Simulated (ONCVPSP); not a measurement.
# Pseudopotential generation for Co: ONCV, PBEsol

Aim: build the potential from the settings below, then test how well it stands in for the atom: other configurations, scattering, ghost states and the plane-wave cutoff that it needs.

The numbers are computed with ONCVPSP 4.0.1.1 (patched build) (PBEsol, scalar-relativistic, spin-unpolarised reference atom).

15 further runs of the same task are left out: 5 that didn't finish, 10 set aside as unsound or not needed.

## 1. The atom and the settings

The settings as typed:

```json
{
  "element": "cobalt (Co, Z = 27)",
  "type": "optimised norm-conserving Vanderbilt (ONCV)",
  "frozen core": "[Ne]",
  "valence charge": "17",
  "reference configuration": "3s2 3p6 3d7.5 4s1.5",
  "partial waves": "3s+4s: rc 1.15 bohr, ncon 4, nbas 8, qcut 9.8 1/bohr, 2 projectors; 3p: rc 1.25 bohr, ncon 3, nbas 7, qcut 14 1/bohr, 1 projector; 3d: rc 1.10 bohr, ncon 4, nbas 8, qcut 14 1/bohr, 3 projectors, debl 1.7 Ha",
  "local potential": "polynomial inside 0.95 bohr (lpopt 5, dvloc0 0 Ha)",
  "core correction": "not asked for"
}
```

An earlier all-electron run gives the scale for the radii.

All-electron outer shells of the reference configuration (PBEsol, scalar-relativistic, ld1.x):

```json
{"shell": "2p", "level (eV)": "-766.58", "outermost node (bohr)": "–", "outermost maximum (bohr)": "0.17"}
{"shell": "3s", "level (eV)": "-99.54", "outermost node (bohr)": "0.31", "outermost maximum (bohr)": "0.67"}
{"shell": "3p", "level (eV)": "-62.99", "outermost node (bohr)": "0.28", "outermost maximum (bohr)": "0.68"}
{"shell": "3d", "level (eV)": "-6.07", "outermost node (bohr)": "–", "outermost maximum (bohr)": "0.67"}
{"shell": "4s", "level (eV)": "-4.90", "outermost node (bohr)": "0.96", "outermost maximum (bohr)": "2.38"}
{"shell": "4p", "level (eV)": "-0.99", "outermost node (bohr)": "1.06", "outermost maximum (bohr)": "3.42"}
```

## 2. Generation

File Co.dat:

```
# ATOM AND REFERENCE CONFIGURATION
# atsym  z   nc   nv     iexc    psfile
  Co 27.00    3    4  -116133      upf
#
#   n    l    f
    1    0    2.00
    2    0    2.00
    2    1    6.00
    3    0    2.00
    3    1    6.00
    3    2    7.50
    4    0    1.50
#
# PSEUDOPOTENTIAL AND OPTIMIZATION
# lmax
    2
#
#   l,   rc,      ep,       ncon, nbas, qcut
    0    1.15    0.00    4    8    9.80
    1    1.25    0.00    3    7   14.00
    2    1.10    0.00    4    8   14.00
#
# LOCAL POTENTIAL
# lloc, lpopt,  rc(5),   dvloc0
    4    5    0.95    0.00
#
# VANDERBILT-KLEINMAN-BYLANDER PROJECTORs
# l, nproj, debl
    0    2    1.80
    1    1    2.90
    2    3    1.70
#
# MODEL CORE CHARGE
# icmod, fcfact, rcfact
    0    0.00    0.00
#
# LOG DERIVATIVE ANALYSIS
# epsh1, epsh2, depsh
   -5.00    5.00    0.04
#
# OUTPUT GRID
# rlmax, drl
    6.00    0.01
#
# TEST CONFIGURATIONS
# ncnf
    4
# nvcnf
#   n    l    f
    4
    3    0    2.00
    3    1    6.00
    3    2    7.00
    4    0    2.00
#
    4
    3    0    2.00
    3    1    6.00
    3    2    7.00
    4    0    1.00
#
    4
    3    0    2.00
    3    1    6.00
    3    2    7.00
    4    0    0.00
#
    5
    3    0    2.00
    3    1    6.00
    3    2    7.00
    4    0    0.00
    4    1    2.00
#
```

Command:

```
$ oncvpsp.x < Co.dat > Co.out
```

The output, Co.out (without the consistency checks and plot data):

```text
ONCVPSP  (Optimized Norm-Conservinng Vanderbilt PSeudopotential)
scalar-relativistic version 4.0.1.1, modified

#   n    l    f        energy (Ha)
    1    0    2.00    -2.7866909E+02
    2    0    2.00    -3.2896931E+01
    2    1    6.00    -2.8171345E+01
    3    0    2.00    -3.6581896E+00
    3    1    6.00    -2.3148988E+00
    3    2    7.50    -2.2307412E-01
    4    0    1.50    -1.8026508E-01

Reference configufation results
  iterations    33
  all-electron total energy (Ha)   -1.39193744D+03

Begin loop to  construct optimized pseudo wave functions
and semi-local pseudopoentials for all angular momenta

Calculating optimized projector #   1

 for l=   0

    Fraction of norm inside rc  0.893682
    Optimizing pswf for qcut=   9.79 a_B^-1,  ecut=  47.96 Ha
    Residual kinetic energy error=  2.69D-05 Ha

    Energy error per electron        Cutoff
         Ha          eV             Ha
         0.01000     0.27211       28.62
         0.00100     0.02721       37.35
         0.00010     0.00272       43.87
         0.00001     0.00027       86.88

Calculating optimized projector #   2

 for l=   0

    Fraction of norm inside rc  0.027855
    Optimizing pswf for qcut=   9.79 a_B^-1,  ecut=  47.96 Ha
    Residual kinetic energy error=  8.23D-06 Ha

    Energy error per electron        Cutoff
         Ha          eV             Ha
         0.01000     0.27211        9.82
         0.00100     0.02721       30.97
         0.00010     0.00272       40.16
         0.00001     0.00027       47.73

Calculating optimized projector #   1

 for l=   1

    Fraction of norm inside rc  0.893524
    Optimizing pswf for qcut=  14.00 a_B^-1,  ecut=  97.95 Ha
    Residual kinetic energy error=  1.84D-09 Ha

    Energy error per electron        Cutoff
         Ha          eV             Ha
         0.01000     0.27211       28.81
         0.00100     0.02721       36.33
         0.00010     0.00272       42.68
         0.00001     0.00027       64.20

   Wellstate for l =  2  n =  4
     eigenvalue =   1.4769
     asymptotic potential =   1.9769
     half-point radius =  2.4493

   Wellstate for l =  2  n =  5
     eigenvalue =   3.1769
     asymptotic potential =   3.6769
     half-point radius =  2.7644

Calculating optimized projector #   1

 for l=   2

    Fraction of norm inside rc  0.603305
    Optimizing pswf for qcut=  14.01 a_B^-1,  ecut=  98.13 Ha
    Residual kinetic energy error=  5.38D-06 Ha

    Energy error per electron        Cutoff
         Ha          eV             Ha
         0.01000     0.27211       64.09
         0.00100     0.02721       76.77
         0.00010     0.00272       86.71
         0.00001     0.00027       95.38

Calculating optimized projector #   2

 for l=   2

    Fraction of norm inside rc  0.134350
    Optimizing pswf for qcut=  14.01 a_B^-1,  ecut=  98.13 Ha
    Residual kinetic energy error=  5.93D-06 Ha

    Energy error per electron        Cutoff
         Ha          eV             Ha
         0.01000     0.27211       62.02
         0.00100     0.02721       76.42
         0.00010     0.00272       87.49
         0.00001     0.00027       96.14

Calculating optimized projector #   3

 for l=   2

    Fraction of norm inside rc  0.069764
    Optimizing pswf for qcut=  14.01 a_B^-1,  ecut=  98.13 Ha
    Residual kinetic energy error=  1.37D-05 Ha

    Energy error per electron        Cutoff
         Ha          eV             Ha
         0.01000     0.27211       63.32
         0.00100     0.02721       78.55
         0.00010     0.00272       90.10
         0.00001     0.00027      100.18

Construct Vanderbilt / Kleinmman-Bylander projectors

B matrix Hermiticity error, ll=   0
   1   2    3.3994E-04

  Orthonormal projector coefficients  1.4805E+01  2.2941E+00

B matrix Hermiticity error, ll=   2
   1   2    2.3423E-04
   1   3   -3.5499E-04
   2   3    1.1354E-04

  Orthonormal projector coefficients -1.8760E+01 -8.7139E+00 -1.9928E+00

Pseudoatom total energy -144.898792

Diagnostic tests using Vanderbilt-Kleinman-Bylander pseudopotentials
  1 or more projectors used as specified by nproj input data

   l    rcore       rmatch      e in        delta e   norm test  slope test

   0   1.1504842   1.1854154  -3.6581896   0.0000003   1.0001918   1.0001923
   0   1.1504842   1.1854154  -0.1802651   0.0000069   1.0000697   1.0000583

   1   1.2509859   1.2889685  -2.3148988  -0.0000098   0.9999926   1.0000022

   2   1.1033030   1.1368017  -0.2230741  -0.0000076   1.0001199   1.0001107
   2   1.1033030   1.1368017   1.4769259  -0.0000083   1.0003001   1.0003001
   2   1.1033030   1.1368017   3.1769259   0.0000434   1.0003714   1.0003714

 Testing for bound ghosts
   n   l    E NL Schr. Eq   E Basis Diag.   E Cutoff

   1   0       -3.658189       -3.658174    199.03
   2   0       -0.180258        0.094700    199.03

   2   1       -2.314909       -2.314869     99.42

   3   2       -0.223082       -0.204662    363.81

 Testing for highly-localized positive-energy ghosts
       l    <radius>/rc     E Basis Diag.   E Cutoff

Test configuration 0

   n   l     f        eae           eps        diff
   1   0  2.0000 -278.66909452
   2   0  2.0000  -32.89693092
   2   1  6.0000  -28.17134545
   3   0  2.0000   -3.65818957   -3.65818931    2.61D-07
   3   1  6.0000   -2.31489876   -2.31490856   -9.80D-06
   3   2  7.5000   -0.22307412   -0.22308167   -7.55D-06
   4   0  1.5000   -0.18026508   -0.18025820    6.88D-06

    Total energies and differences
      AE_ref= -1.39193744D+03  AE_tst= -1.39193744D+03  dif=  0.00D+00
      PS_ref= -1.44898792D+02  PS_tst= -1.44898792D+02  dif=  4.26D-13
      PSP excitation error= -4.26D-13

Test configuration 1

   n   l     f        eae           eps        diff
   1   0  2.0000 -278.76397181
   2   0  2.0000  -33.00363803
   2   1  6.0000  -28.27691133
   3   0  2.0000   -3.75348965   -3.75391283   -4.23D-04
   3   1  6.0000   -2.40746673   -2.40776542   -2.99D-04
   3   2  7.0000   -0.30244096   -0.30226959    1.71D-04
   4   0  2.0000   -0.20173199   -0.20177618   -4.42D-05

    Total energies and differences
      AE_ref= -1.39193744D+03  AE_tst= -1.39190198D+03  dif=  3.55D-02
      PS_ref= -1.44898792D+02  PS_tst= -1.44863391D+02  dif=  3.54D-02
      PSP excitation error=  5.85D-05

Test configuration 2

   n   l     f        eae           eps        diff
   1   0  2.0000 -279.09026526
   2   0  2.0000  -33.32272460
   2   1  6.0000  -28.59660549
   3   0  2.0000   -4.07783580   -4.07801383   -1.78D-04
   3   1  6.0000   -2.73232393   -2.73247628   -1.52D-04
   3   2  7.0000   -0.62431928   -0.62427399    4.53D-05
   4   0  1.0000   -0.46887389   -0.46889411   -2.02D-05

    Total energies and differences
      AE_ref= -1.39193744D+03  AE_tst= -1.39156955D+03  dif=  3.68D-01
      PS_ref= -1.44898792D+02  PS_tst= -1.44530889D+02  dif=  3.68D-01
      PSP excitation error= -1.22D-05

Test configuration 3

   n   l     f        eae           eps        diff
   1   0  2.0000 -279.46978424
   2   0  2.0000  -33.69111342
   2   1  6.0000  -28.96592460
   3   0  2.0000   -4.45274465   -4.45259436    1.50D-04
   3   1  6.0000   -3.10755214   -3.10750874    4.34D-05
   3   2  7.0000   -0.99352301   -0.99367241   -1.49D-04

    Total energies and differences
      AE_ref= -1.39193744D+03  AE_tst= -1.39095592D+03  dif=  9.82D-01
      PS_ref= -1.44898792D+02  PS_tst= -1.43917223D+02  dif=  9.82D-01
      PSP excitation error= -4.95D-05

Test configuration 4

   n   l     f        eae           eps        diff
   1   0  2.0000 -278.89114150
   2   0  2.0000  -33.12344556
   2   1  6.0000  -28.39712118
   3   0  2.0000   -3.88061288   -3.88033786    2.75D-04
   3   1  6.0000   -2.53487922   -2.53469600    1.83D-04
   3   2  7.0000   -0.42526147   -0.42490154    3.60D-04
   4   1  2.0000   -0.10275438   -0.10277858   -2.42D-05

    Total energies and differences
      AE_ref= -1.39193744D+03  AE_tst= -1.39157064D+03  dif=  3.67D-01
      PS_ref= -1.44898792D+02  PS_tst= -1.44532302D+02  dif=  3.66D-01
      PSP excitation error=  3.12D-04
```

Run time: 6.2 s. Hardware: 1 thread of Neoverse-N1, shared host.

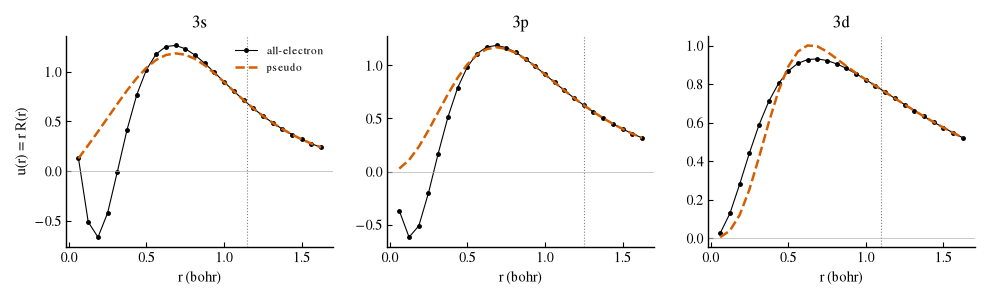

Bound waves of the atom and their pseudo partners (3s, 3p, 3d), with the matching radii dotted. The curves join 26 sampled radii, too few to resolve the innermost nodes.

## 3. Transferability, from the output's test configurations

Excitation and ionisation energies from 3s2 3p6 3d7.5 4s1.5, with the error of the potential.

```csv
valence configuration,charge,ΔE all-electron (eV),error AE − PS (meV)
3s2 3p6 3d7 4s2,0,0.965,+1.6
3s2 3p6 3d7 4s1,+1,10.011,-0.3
3s2 3p6 3d7 4s0,+2,26.709,-1.3
3s2 3p6 3d7 4s0 4p2,0,9.981,+8.5
```

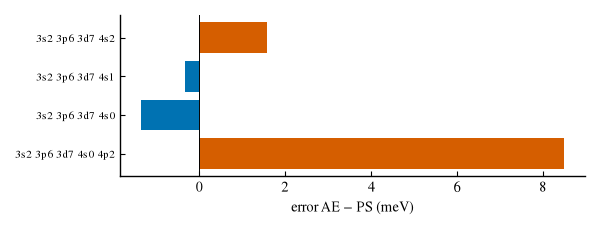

Error of the potential in each test configuration.

## 4. Does it scatter like the atom?

Taken from the files of the generation run. The phase is arctan(r·R′/R) of the radial function R, unwrapped, with energies in Ha. A pole is an energy at which the radial function vanishes at the test radius. The pseudo phase is shifted by a multiple of π to meet the all-electron one at the reference energy. Levels narrower than the energy grid can be missing from the poles. The last column is the largest difference on the grid between −0.5 and +0.5 Ha.

| channel | radius (bohr) | reference (Ha) | poles AE | poles PS | window around the reference with phases within 0.05 rad (Ha) | largest difference near zero (rad) |
| --- | --- | --- | --- | --- | --- | --- |
| s | 1.16 | -0.18 | -2.38 | -2.38 | the whole range | 0.000 |
| p | 1.27 | -2.31 | -1.39 | -1.39 | below 3.3 | 0.001 |
| d | 1.12 | -0.22 | 1.56 | 1.56 | the whole range | 0.000 |

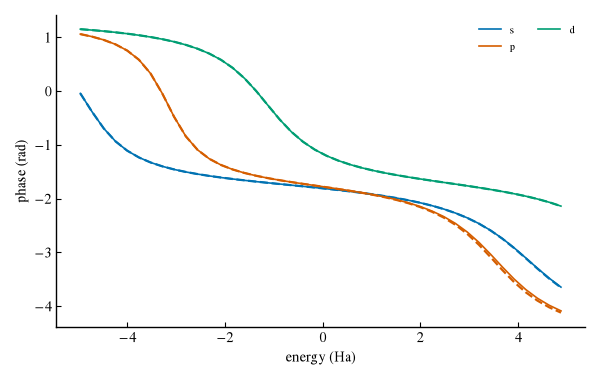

Phases by channel: all-electron solid, pseudo dashed.

## 5. Convergence and ghost test

Read off the output, the cutoffs (Ha) at which the residual kinetic energy of the hardest occupied pseudo-wave falls to 1 and 0.1 mHa per electron: 77 Ha and 87 Ha.

The program's own ghost test: no bound ghost flagged; no localised positive-energy state flagged.

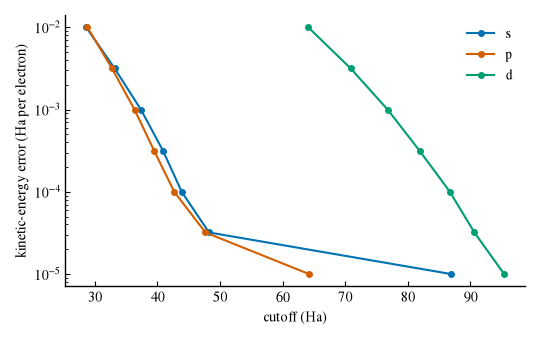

Convergence profile of the first projector's wave in each channel.

## 6. What came out

| quantity | value |
| --- | --- |
| cutoffs for 1 and 0.1 mHa per electron, occupied waves | 77 Ha and 87 Ha |
| bound ghosts | none found |
| GHOST(+) flags | none at low energy |
| largest test error (AE − PS) | +8.5 meV, for 3s2 3p6 3d7 4s0 4p2 |
| largest phase difference near zero energy, channels read | 0.001 rad |

The worst unpolarised test, 3s2 3p6 3d7 4s0 4p2, is off by 8.5 meV on 10.0 eV; by total energies transferability rates as good. By its cutoff, 77 Ha for the looser tolerance, it is very hard. At the looser tolerance the 3d wave is the slowest; 3s needs 37 Ha. The program's ghost test flags no bound state. Near zero energy the phases of the channels with partial waves agree within 0.001 rad.
